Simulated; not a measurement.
# Photoemission of amorphous Ga2O3, part 6 of 7

Wanted: XPS lines and valence band of amorphous Ga2O3, from a random start taken through short hot and cool dynamics.

DFT, LDA, plane-wave PAW, scalar-relativistic; PAW set soft_1.

So far. Step 5 (Dynamics at 300 K): Beyond half the shortest lattice vector, 3.5 Å, g(r) counts periodic images.

## 7. Valence states

First the ground state, then the DOS by atom and shell, which the cross sections turn into spectra.

input.yaml

```yaml
crystal:
  lattice:
    - [7.0631964472, 0.0, 0.0]
    - [0.0, 7.0631964472, 0.0]
    - [0.0, 0.0, 7.0631964472]
  atoms:
    - { symbol: Ga, position: [1.1563186355, 0.8750952147, 0.4712135424] }
    - { symbol: Ga, position: [0.5567134675, 0.3520537834, 0.1819668969] }
    - { symbol: Ga, position: [1.1990133381, 0.6663495469, 0.1411388083] }
    - { symbol: Ga, position: [0.2532405569, 1.0089415024, 0.8521811165] }
    - { symbol: Ga, position: [0.8241268375, 0.5944760853, 0.3912042894] }
    - { symbol: Ga, position: [0.3328803569, 0.5005508514, 0.4701763047] }
    - { symbol: Ga, position: [0.5798037018, 0.8445258954, 0.138960677] }
    - { symbol: Ga, position: [0.8992921255, 0.7073012552, 0.8037173901] }
    - { symbol: Ga, position: [0.5318512569, 1.1178246718, 0.5053317834] }
    - { symbol: Ga, position: [0.9794089479, 0.3373038864, 0.0657130041] }
    - { symbol: Ga, position: [0.7426263471, 1.1010829543, 0.8400856907] }
    - { symbol: Ga, position: [1.0138492314, 0.2540909368, 0.5342497228] }
    - { symbol: O, position: [0.8066138602, 1.1102305006, 0.5917122496] }
    - { symbol: O, position: [0.5504850764, 0.3722755154, 0.4591052475] }
    - { symbol: O, position: [0.7201850987, 1.3131731996, -0.0187243946] }
    - { symbol: O, position: [0.1075335829, 0.8423824328, 0.7177220777] }
    - { symbol: O, position: [0.2943557804, 0.4234018581, 0.1918113287] }
    - { symbol: O, position: [0.3656857815, 0.7458167721, 0.3924890742] }
    - { symbol: O, position: [-0.2579875547, 0.6583954721, 0.6177679615] }
    - { symbol: O, position: [0.4810345249, 1.0796001086, 0.7557833648] }
    - { symbol: O, position: [0.1204765241, 0.4764476889, -0.3951132043] }
    - { symbol: O, position: [1.0280922531, 0.5692722737, -0.0264988422] }
    - { symbol: O, position: [1.0034023088, 0.7674076877, 0.2970413738] }
    - { symbol: O, position: [0.3439436873, 0.84191388, 0.0265758156] }
    - { symbol: O, position: [0.5700788869, 1.0755208953, 0.2534400698] }
    - { symbol: O, position: [1.0542729259, 0.1607552697, 0.9019834153] }
    - { symbol: O, position: [0.9112622356, 0.3550484539, 0.3124220951] }
    - { symbol: O, position: [0.7662718244, 0.8774306741, -0.0426576664] }
    - { symbol: O, position: [1.2284782223, 1.1193351792, 0.4722826238] }
    - { symbol: O, position: [0.6528977726, 0.6078392949, 0.1967328968] }
kpoints:
  mp_grid: { grid: [2, 2, 2] }
scf:
  occupations: { method: fermi_dirac, width: 0.03 }
  n_extra_bands: 23
hamiltonian:
  xc: lda
  pseudopotentials: { kind: paw, paw: { folder: soft_1 }, xc_functional: pbe }
output:
  forces: true
  stress: true
  dos:
    projected:
      site_lists:
        Ga: [0, 1, 2, 3, 4, 5, 6, 7, 8, 9, 10, 11]
        O: [12, 13, 14, 15, 16, 17, 18, 19, 20, 21, 22, 23, 24, 25, 26, 27, 28, 29]
    de: 0.05
    e_range: [-30, 12]
    method: { smearing: { sigma: 0.15, scheme: gaussian } }
  write_density: true
  write_potential: true
  elf: true
  volumetric_format: npy
```

Launch:

```bash
$ dft run input.yaml --threads 8 --pin off --max-ram 23552MiB --backend cpu --events-out ev --progress --plain --runs-dir out
```

Numbers of over 12 decimals in the logs are rounded to 6 here.

The log of the run:

```text
[...]
Crystal: 30 atoms, lattice volume = 352.374 Å³
Basis set: ecut = 420 eV, 6931 PW (Γ)
Bands: 155, of which v1, the nominal top of the filled ones, is band 132 counted from 1 (131 counted from 0)
Symmetry: 1 space group operations
[...]
k-points: 8
[...]
SCF iter   1: F=—  HF=-54493.805359 eV  |F-HF|=—  |Δ(HF+E_count)|=         —  Δρ=1.09e-1  dr2=2.23e1  ethr=3.10e-3  ⟨swp⟩=6.0  Hψ=4242  notcnv=0  defer=6
[...]
SCF iter  13: F=-54485.709743 eV  HF=-54485.709743 eV  |F-HF|=3.26e-8  |Δ(HF+E_count)|=   5.28e-8  Δρ=3.87e-6  dr2=4.51e-8  ethr=3.79e-11  ⟨swp⟩=16.2  Hψ=9683  notcnv=0
SCF 1 converged in 13 iterations: F = -54485.709743 eV  dr2 = 4.51e-8
[...]
SCF converged after 13 iterations
Free energy (F): -54485.709743 eV
[...]
Internal energy: -54485.709743 eV  (E = F + TS)
E sigma→0 (E₀):  -54485.709743 eV
Fermi energy:    7.331923 eV
[...]
--- Forces (eV/Å), atoms counted from 1 ---
  atom   1  Ga     0.00101697     0.00117342     0.00335809
  atom   2  Ga    -0.00575033     0.00195404    -0.00365001
  atom   3  Ga     0.00086354    -0.00408108    -0.01021399
  atom   4  Ga    -0.00110028     0.00030659     0.01010261
  atom   5  Ga    -0.00052605    -0.00723642    -0.01074330
  atom   6  Ga     0.00286328    -0.00022984    -0.01016933
  atom   7  Ga    -0.00290904    -0.00678926    -0.00293040
  atom   8  Ga     0.00937371    -0.00225145     0.00855653
  atom   9  Ga    -0.00382043    -0.00005915     0.00010374
  atom  10  Ga    -0.00319736    -0.00226529    -0.00504022
  atom  11  Ga     0.00205273     0.00405261     0.00217655
  atom  12  Ga     0.00225805    -0.00099187    -0.00100775
  atom  13  O     -0.00444270    -0.00463789     0.00198510
  atom  14  O     -0.01068705     0.00411008     0.00442315
  atom  15  O      0.00134828    -0.00321796    -0.00214739
  atom  16  O     -0.00712490    -0.00409911     0.00210976
  atom  17  O      0.00036048     0.00145016     0.00787500
  atom  18  O      0.00568739    -0.00075600     0.01261513
  atom  19  O     -0.00777610     0.00502146    -0.00417405
  atom  20  O      0.00348722    -0.00107589    -0.01147183
  atom  21  O      0.00987639     0.00256921    -0.01127126
  atom  22  O      0.00197252    -0.00062052     0.00446130
  atom  23  O      0.00389893    -0.00204149    -0.00162558
  atom  24  O      0.00249522    -0.00050270     0.00629981
  atom  25  O     -0.00835707     0.00140860     0.01074511
  atom  26  O     -0.00145452     0.00085780    -0.00386118
  atom  27  O      0.00298861     0.00288681     0.00430749
  atom  28  O      0.00380966     0.00510775    -0.00573442
  atom  29  O      0.00219048     0.00537078    -0.00106616
  atom  30  O      0.00062615     0.00458466     0.00600910
  max |Σ_I F_I| component: 2.38e-5 eV/Å
--- Stress (GPa, compression-positive) ---
       -0.086257       0.731307       2.299361
        0.731307       8.554035      -0.808680
        2.299361      -0.808680       7.486896
  P = ⅓ Tr σ = 5.3182 GPa (53.182 kbar)
--- Band table (eV; the first three rows and the last of 8) ---
  k-point 0: bands = [... 128 lower, 5.8119, 5.9086, 5.9975, 6.1365, 8.4545, 11.5510, 11.6219, 11.9199, ... 19 higher]
  k-point 1: bands = [... 128 lower, 5.6966, 5.8464, 6.0527, 6.1508, 9.9227, 10.1688, 11.7050, 11.9361, ... 19 higher]
  k-point 2: bands = [... 128 lower, 5.6542, 5.9045, 5.9754, 6.0680, 9.8207, 10.2512, 11.8404, 11.9776, ... 19 higher]
  k-point 7: bands = [... 128 lower, 5.6919, 5.7569, 6.0056, 6.1263, 11.2376, 11.2929, 11.3547, 11.5312, ... 19 higher]
```

The job ended after 9.7 s (8 threads of Arm Neoverse V1, shared host; peak memory 2.1 GiB).

A gap read on the k-mesh alone can miss the band edges.

Numbers from this step:

| Item | Value |
| --- | --- |
| pressure | 5.318 GPa |
| gap on the k-mesh | 2.283 eV |
| zero of energy | valence-band maximum |
| share of occupied states in no projected shell | 0.0026 of the occupied states in the window |

The DOS has structure finer than the step of the table below, so its rows give means over 2.5 eV, whole bins alone (the curve runs from -20.9 to 9.04 eV). Peaks (eV: height): total -17.36: 32.5, -12.87: 141, -0.96: 31.0; O 2p -0.96: 29.3; Ga 3d -12.87: 137; Ga 4p -17.36: 4.32, -11.87: 0.822, -4.46: 2.54, 8.14: 5.11; Ga 4s -6.36: 2.89, 6.14: 2.89, 6.94: 3.56, 8.84: 1.94.

Table of DOS by E, zero at the valence-band maximum; means over each step; values in states/eV/cell:

| E (eV) | total | O 2p | Ga 3d | Ga 4p | Ga 4s | O 2s |
| --- | --- | --- | --- | --- | --- | --- |
| -17.5 | 14.1 | 0.113 | 1.71 | 2.03 | 0.771 | 9.41 |
| -15.0 | 5.8e-4 | 0 | 1.7e-4 | 5.8e-5 | 2.1e-5 | 3.2e-4 |
| -12.5 | 48.0 | 0.826 | 45.4 | 0.415 | 0.167 | 1.21 |
| -10.0 | 0.00359 | 3.2e-5 | 0.00283 | 1.1e-4 | 3.7e-5 | 5.8e-4 |
| -7.5 | 3.50 | 2.17 | 0.0885 | 0.193 | 0.938 | 0.0982 |
| -5.0 | 10.4 | 7.14 | 0.239 | 1.38 | 1.18 | 0.455 |
| -2.5 | 18.2 | 15.3 | 0.371 | 1.73 | 0.277 | 0.350 |
| 0.0 | 11.1 | 10.5 | 0.150 | 0.194 | 0.0325 | 0.0915 |
| 2.5 | 0.249 | 0.0413 | 7.3e-4 | 0.0350 | 0.108 | 0.0594 |
| 5.0 | 4.46 | 0.999 | 0.00909 | 1.25 | 1.39 | 0.683 |
| 7.5 | 9.33 | 1.80 | 0.0154 | 3.81 | 2.30 | 0.829 |

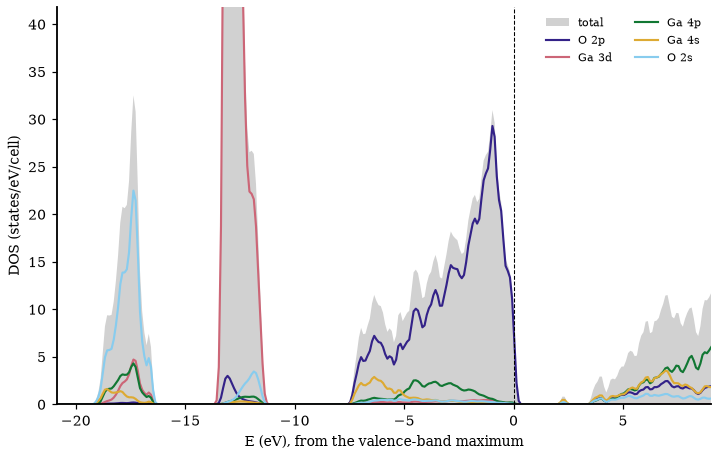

DOS against E. The peaks of deep states run off the scale.

This run's widths, added to any smearing of the DOS itself: Gaussian 0.15 eV, Lorentzian 0.1 eV. Table of intensity by binding energy, zero at the valence-band maximum; values in % of the maximum within 13 eV:

| binding energy (eV) | 21.2 eV | 60 eV | 900 eV | 1486.7 eV | 8047.8 eV |
| --- | --- | --- | --- | --- | --- |
| 0 | 30.3 | 18.5 | 0.390 | 0.391 | 1.09 |
| 2 | 65.6 | 39.9 | 1.21 | 1.38 | 6.50 |
| 4 | 36.1 | 21.8 | 0.986 | 1.33 | 11.0 |
| 6 | 23.1 | 14.9 | 1.16 | 1.91 | 30.9 |
| 8 | 0.499 | 0.393 | 0.0934 | 0.108 | 0.648 |
| 10 | 0.136 | 0.330 | 0.237 | 0.245 | 0.434 |
| 12 | - | 23.0 | 21.1 | 21.9 | 37.5 |
| 14 | - | 1.35 | 1.28 | 1.29 | 1.55 |
| 16 | - | 0.517 | 0.313 | 0.386 | 1.71 |
| 18 | - | 16.2 | 7.48 | 11.2 | 81.3 |
| 20 | - | 0.160 | 0.0845 | 0.113 | 0.670 |

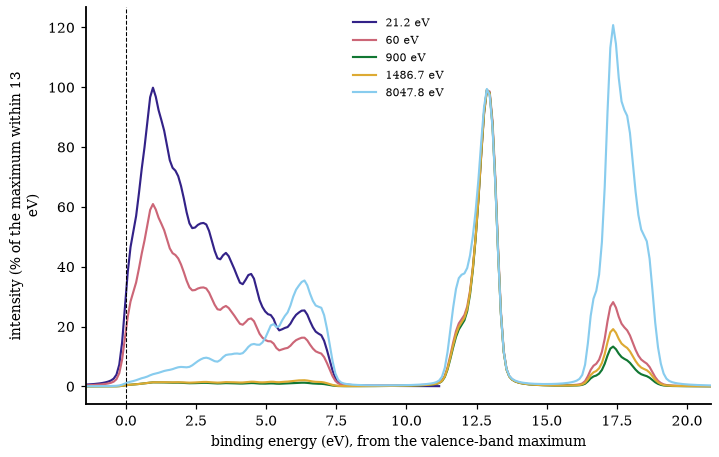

Intensity, plotted against binding energy.

Maxima picked by a test of local sharpness, so broad peaks and shoulders can be missing; peaks within 0.45 eV of a curve's cut are left out. Valence peaks, by row:

| photon energy (eV) | binding energy (eV) | height (% of the maximum within 13 eV) | main shell | its share (%) |
| --- | --- | --- | --- | --- |
| 21.2 | 6.34 | 25.54 | O 2p | 97.85 |
| 21.2 | 4.44 | 37.73 | O 2p | 95.16 |
| 21.2 | 3.54 | 44.67 | O 2p | 96.11 |
| 21.2 | 2.79 | 54.66 | O 2p | 97.08 |
| 21.2 | 0.94 | 100 | O 2p | 99.57 |
| 60 | 17.34 | 28.29 | O 2s | 86.5 |
| 60 | 12.89 | 100 | Ga 3d | 94.46 |
| 60 | 6.34 | 16.39 | O 2p | 92.45 |
| 60 | 4.44 | 22.79 | O 2p | 95.52 |
| 60 | 3.54 | 26.93 | O 2p | 96.7 |
| 60 | 2.74 | 33.1 | O 2p | 97.26 |
| 60 | 0.94 | 61.04 | O 2p | 98.91 |
| 900 | 17.34 | 13.38 | O 2s | 71.24 |
| 900 | 12.89 | 100 | Ga 3d | 99.61 |
| 1487 | 17.34 | 19.23 | O 2s | 77.8 |
| 1487 | 12.89 | 100 | Ga 3d | 99.4 |
| 8048 | 17.34 | 120.9 | O 2s | 87.87 |
| 8048 | 12.89 | 100 | Ga 3d | 94.07 |
| 8048 | 6.34 | 35.52 | Ga 4s | 90.99 |
| 8048 | 5.24 | 21 | Ga 4s | 80.56 |
| 8048 | 2.84 | 9.623 | Ga 4s | 48.92 |

The intensity has structure finer than the step of the table below, so its rows give means over 2 eV, whole bins alone (the curve runs from -20.9 to 1.44 eV). Peaks (eV: height): Ga K-beta valence -17.7: 96.5, -12.3: 25.8, -3.6: 100.0; Ga K-beta valence, E along x -17.7: 96.2, -12.3: 26.3, -3.7: 103; Ga K-beta valence, E along y -17.6: 97.1, -12.3: 26.4, -3.5: 98.0; Ga K-beta valence, E along z -17.7: 96.4, -3.6: 98.9; Ga L3-N1 -18.3: 50.0, -6.4: 99.8.

Shapes are the site's partial DOS without matrix elements, which overweights lines from ligand s bands. The intensity by emission energy less the core level's binding energy, zero at the valence-band maximum; means over each step; 7 of 9 lines; values in % of the unpolarised maximum:

| emission energy less the core level's binding energy (eV) | Ga K-beta valence | Ga K-beta valence, E along x | Ga K-beta valence, E along y | Ga K-beta valence, E along z | Ga L3-N1 | O K | O K, E along x |
| --- | --- | --- | --- | --- | --- | --- | --- |
| -18 | 80.9 | 81.0 | 80.9 | 80.9 | 39.3 | 0.484 | 0.534 |
| -16 | 39.5 | 39.8 | 38.8 | 40.0 | 7.51 | 0.189 | 0.259 |
| -14 | 16.3 | 16.7 | 16.2 | 16.1 | 3.92 | 1.75 | 1.73 |
| -12 | 22.4 | 22.6 | 22.8 | 21.8 | 8.91 | 2.43 | 2.36 |
| -10 | 11.0 | 11.1 | 11.0 | 10.8 | 3.63 | 0.262 | 0.263 |
| -8 | 16.7 | 17.5 | 16.6 | 16.0 | 23.8 | 3.08 | 3.41 |
| -6 | 48.3 | 51.0 | 47.9 | 46.0 | 83.2 | 22.0 | 22.2 |
| -4 | 93.7 | 97.1 | 91.9 | 92.2 | 32.7 | 38.3 | 37.8 |
| -2 | 73.2 | 71.2 | 75.6 | 72.7 | 13.0 | 69.7 | 68.1 |
| 0 | 24.6 | 23.1 | 26.3 | 24.5 | 3.32 | 38.7 | 40.2 |

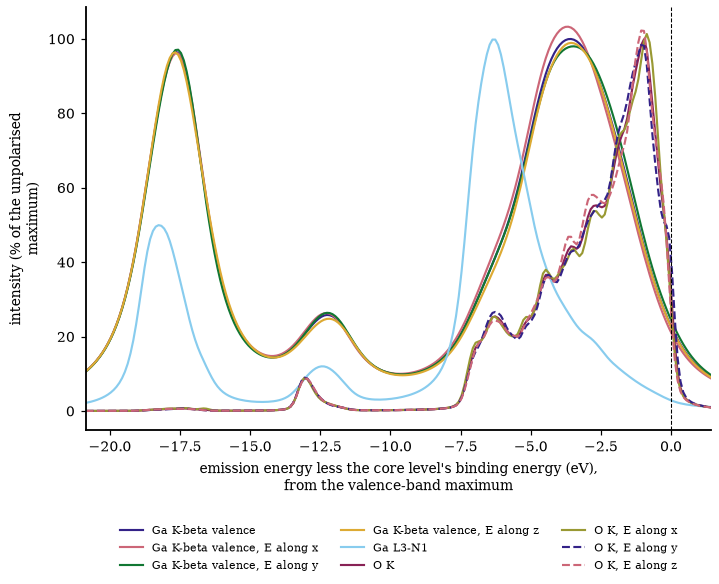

Intensity against emission energy less the core level's binding energy.

Sums over each group's atoms; left-over states aren't shared out by site. Site centres, by row:

| group | element | shell | occupied states | centre of occupied part (eV) | centre up to the window's top (eV) |
| --- | --- | --- | --- | --- | --- |
| Ga | Ga | 4s | 8.619 | -8.966 | -0.5056 |
| Ga | Ga | 4p | 14.93 | -9.063 | -0.8609 |
| Ga | Ga | 3d | 119.8 | -12.73 | -12.72 |
| O | O | 2s | 29.54 | -15.89 | -13.13 |
| O | O | 2p | 90.28 | -2.906 | -2.131 |

The spectra weight each projected shell by its atomic cross section (Dirac–Hartree–Slater) and angular factor, for linear light with the analyser at 0° from the polarisation. Broadening, on top of any smearing of the DOS itself: a Gaussian of 0.15 eV and a Lorentzian of 0.1 eV plus 0 times the binding energy (full widths), Fermi edge at 77 K. Curves are cut 10 eV under the photon energy, above any shell that the free atom's threshold puts out of reach, or at the lower edge of the window: 11.2 eV at 21.2 eV, 20.9 eV at 60 eV, 20.9 eV at 900 eV, 20.9 eV at 1486.7 eV and 20.9 eV at 8047.8 eV. Dipole terms alone, which is rough above 3 keV; no background, satellites or final-state effects.

Share of each shell in the spectrum's area (%), by photon energy:

| shell | 21.2 eV | 60 eV | 900 eV | 1486.7 eV | 8047.8 eV |
| --- | --- | --- | --- | --- | --- |
| Ga 4s | 0.0 | 0.5 | 1.5 | 3.2 | 28.0 |
| Ga 4p | 2.0 | 0.1 | 1.0 | 1.7 | 3.8 |
| Ga 3d | 0.0 | 27.8 | 82.9 | 75.7 | 24.6 |
| O 2s | 0.0 | 11.1 | 12.2 | 17.6 | 42.9 |
| O 2p | 98.0 | 60.6 | 2.3 | 1.8 | 0.6 |

The largest force component on a free atom is 0.013 eV/Å, so the atoms are at rest for these settings too.

## 8. Z+1 stand-in on atom 1

System of this step: Ga11GeO18. The cell holds 30 atoms: 1 Ge, 11 Ga and 18 O. Cell: a = 7.063 Å, b = 7.063 Å, c = 7.063 Å, α = 90.0°, β = 90.0°, γ = 90.0°.

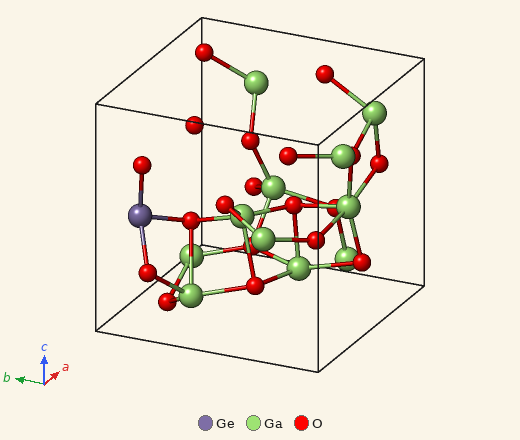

The cell of this step (germanium purple, gallium green, oxygen red). Bonds to atoms that aren't drawn are left out. Some periodic images of atoms are drawn too.

An atom with a screened core hole acts much like the next element, so total energies with that element on different sites give core-level shifts.

input.yaml, as its differences from that of step 7:

```diff
@@ -6,3 +6,3 @@
   atoms:
-    - { symbol: Ga, position: [1.1563186355, 0.8750952147, 0.4712135424] }
+    - { symbol: Ge, position: [1.1563186355, 0.8750952147, 0.4712135424] }
     - { symbol: Ga, position: [0.5567134675, 0.3520537834, 0.1819668969] }
@@ -40,3 +40,3 @@
   occupations: { method: fermi_dirac, width: 0.03 }
-  n_extra_bands: 23
+  n_extra_bands: 25
 hamiltonian:
@@ -47,13 +47 @@
   stress: true
-  dos:
-    projected:
-      site_lists:
-        Ga: [0, 1, 2, 3, 4, 5, 6, 7, 8, 9, 10, 11]
-        O: [12, 13, 14, 15, 16, 17, 18, 19, 20, 21, 22, 23, 24, 25, 26, 27, 28, 29]
-    de: 0.05
-    e_range: [-30, 12]
-    method: { smearing: { sigma: 0.15, scheme: gaussian } }
-  write_density: true
-  write_potential: true
-  elf: true
-  volumetric_format: npy
```

The log of the run:

```text
[...]
Crystal: 30 atoms, lattice volume = 352.374 Å³
Basis set: ecut = 420 eV, 6931 PW (Γ)
Bands: 158, of which v1, the nominal top of the filled ones, is band 133 counted from 1 (132 counted from 0)
Symmetry: 1 space group operations
[...]
k-points: 8
[...]
SCF iter   1: F=—  HF=-55000.331286 eV  |F-HF|=—  |Δ(HF+E_count)|=         —  Δρ=1.07e-1  dr2=2.22e1  ethr=3.10e-3  ⟨swp⟩=6.0  Hψ=5105  notcnv=0  defer=5
[...]
SCF iter  13: F=-54992.345051 eV  HF=-54992.345051 eV  |F-HF|=3.85e-9  |Δ(HF+E_count)|=   1.04e-8  Δρ=2.58e-6  dr2=3.08e-8  ethr=3.77e-11  ⟨swp⟩=4.0  Hψ=4476  notcnv=0
SCF 1 converged in 13 iterations: F = -54992.345051 eV  dr2 = 3.08e-8
[...]
SCF converged after 13 iterations
Free energy (F): -54992.345051 eV
[...]
Internal energy: -54992.344513 eV  (E = F + TS)
E sigma→0 (E₀):  -54992.344782 eV
Entropy (-TS):   -0.000538 eV (-0.018 meV/atom)
Fermi energy:    9.918823 eV
[...]
--- Forces (eV/Å), atoms counted from 1 ---
  atom   1  Ge     0.20133908     0.25169212    -0.02262315
  atom   2  Ga     0.05118387    -0.17523253    -0.17438481
  atom   3  Ga     0.21220943    -0.43181343    -0.78647809
  atom   4  Ga     0.47037695     0.63023244     0.62933706
  atom   5  Ga    -0.46852054    -0.48529158     0.21813734
  atom   6  Ga     0.09920505    -0.68078434     0.18212213
  atom   7  Ga     0.23212466     0.20458712    -0.20116166
  atom   8  Ga    -0.63388372    -0.35681519     0.22407602
  atom   9  Ga     0.59271633    -0.02945356     0.05446489
  atom  10  Ga    -0.08663906    -0.17700364    -0.01833732
  atom  11  Ga    -0.06100546     0.14988153     0.04465776
  atom  12  Ga    -0.64348090     0.25944567     0.13203578
  atom  13  O     -0.01263372    -0.12225686    -0.03130732
  atom  14  O     -0.01600936     0.14256670    -0.00834821
  atom  15  O      0.07909694     0.06407361    -0.01327105
  atom  16  O      0.34341999    -0.09654433    -0.99738400
  atom  17  O     -0.09004803     0.15947406     0.15482832
  atom  18  O     -0.74216664     0.99424377     0.52339557
  atom  19  O      0.01593236     0.08457439    -0.01291134
  atom  20  O     -0.17029009    -0.03972376     0.06152726
  atom  21  O      0.04392468     0.20541251    -0.00606966
  atom  22  O      0.04673331     0.19099624    -0.01357995
  atom  23  O      0.36783160     0.48392821     0.29793302
  atom  24  O     -0.08226970    -0.16493226     0.07293687
  atom  25  O     -0.07828987    -0.02793463    -0.07955410
  atom  26  O     -0.00575794    -0.15149716    -0.16828468
  atom  27  O      0.05270852     0.09944487     0.07882606
  atom  28  O      0.15755678    -0.11975502    -0.05393540
  atom  29  O      0.17544504    -0.97709200    -0.19425483
  atom  30  O     -0.05082467     0.11557770     0.10762968
  max |Σ_I F_I| component: 2.22e-5 eV/Å
--- Stress (GPa, compression-positive) ---
        2.540978       1.496020       1.990307
        1.496020      10.115926      -0.992600
        1.990307      -0.992601       9.034408
  P = ⅓ Tr σ = 7.2304 GPa (72.304 kbar)
```

It took 6.3 s on 8 threads; peak memory 2.1 GiB; 46 s of CPU time.

This run has no spin polarisation although its electron count is odd.

This step gave:

```yaml
free_energy: -54992.3451 eV
energy_at_zero_smearing: -54992.3448 eV
smearing_term_ts: 5.38e-4 eV
fermi_energy: 9.919 eV
pressure: 7.230 GPa
```

Forces of up to 1.35 eV/Å remain, so this geometry is not at rest at this level.

(Continued in part 7 of 7.)

[Logs are printed without paths, hosts, clocks, repeated set-up lines and the standing remarks that a program may print on its own settings, such as how far it seeks lower states.]

[Hosts, paths, dates, database ids (printed as entryN), source tags and the programs' standing remarks are cut or masked in the printed files.]

[Maps of the electrostatic potential energy from the program leave out the sawtooth potential of an applied field or a dipole correction, so their vacuum need not be flat; work functions include it.]
